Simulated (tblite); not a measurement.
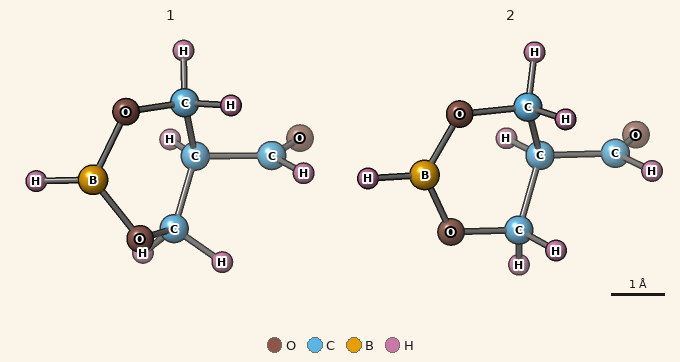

Two geometries of C₄H₇BO₃, drawn at one scale. One is the start of a relaxation, the other its converged end. The picture is a ball-and-stick view, seen at a tilt.

Level of theory: GFN2-xTB geometry optimisation, gas phase in tblite. 

Question: Which of the two is the end point?

Answer: Structure 2 is the relaxed one. The energy falls by 43.7 kcal/mol in 77 geometry steps. The largest move after the best rigid fit is that of an O atom, 0.83 Å. Largest moves by element: O 0.83 Å, H 0.79 Å, B 0.35 Å, C 0.28 Å. Near-neighbour distances that change, for instance: B–O 1.476 → 1.351 Å, B–O 1.448 → 1.351 Å, C–C 1.478 → 1.539 Å, C–H 1.129 → 1.095 Å. Among the angles between lasting bonds that change: C–O–B 111.0° → 120.2°, C–C–C 116.1° → 107.8°, O–B–O 115.5° → 123.8°. Groups turn about C–O by about 60°, C–C by about 45°. Cost: 1.3 s on 1 thread of Intel(R) Xeon(R) Processor @ 2.50GHz (shared host).
